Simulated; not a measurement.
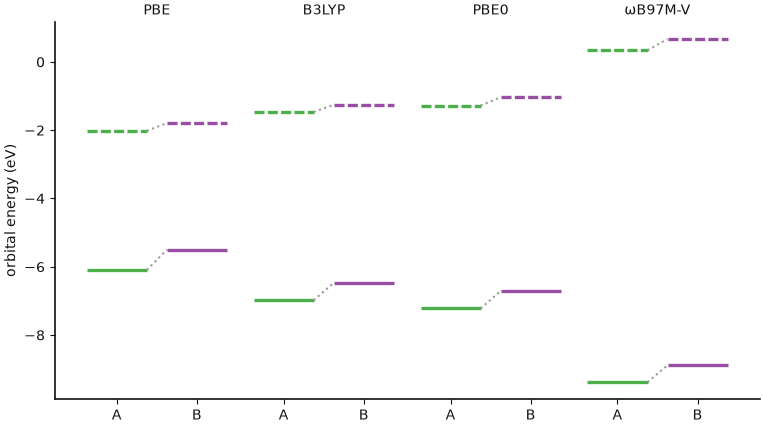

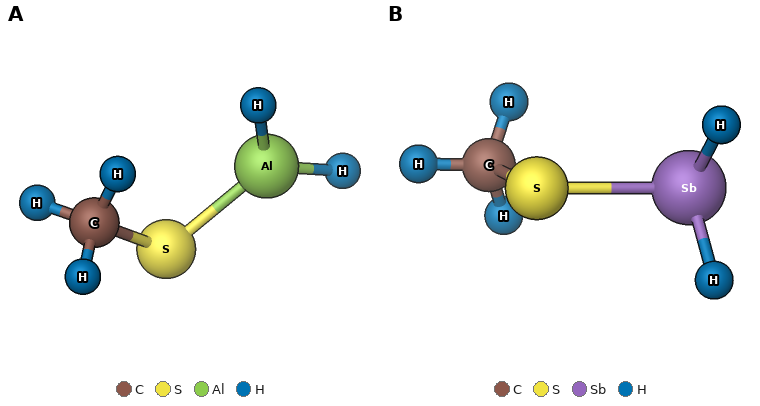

One change: A, CH₅AlS (SMILES C[S][AlH2]), becomes B, CH₅SSb (SMILES C[S][SbH2]). AlH₂ on S is replaced by SbH₂. HOMO (solid) and LUMO (dashed) computed in def2-TZVPP at PBE0-D4/def2-TZVP geometries, both minima by their frequencies, gas phase. Empty levels above zero depend strongly on the basis.

**What does the change do to HOMO and LUMO?**

PBE: the HOMO rises by 0.59 eV, the LUMO rises by 0.22 eV, and the separation goes from 4.08 to 3.71 eV. B3LYP: the HOMO rises by 0.51 eV, the LUMO rises by 0.21 eV, and the separation goes from 5.51 to 5.21 eV. PBE0: the HOMO rises by 0.51 eV, the LUMO rises by 0.24 eV, and the separation goes from 5.94 to 5.67 eV. ωB97M-V: the HOMO rises by 0.49 eV, the LUMO rises by 0.33 eV, and the separation goes from 9.72 to 9.55 eV.

**Do the functionals agree on the effect?**

They agree on the direction for both levels; the HOMO shift lies between 0.49 and 0.59 eV and the LUMO shift between 0.21 and 0.33 eV, while the separations themselves differ by up to 5.8 eV between functionals.

Note: core potentials past krypton; spin-orbit coupling is left out, and with Sb it can shift these values.
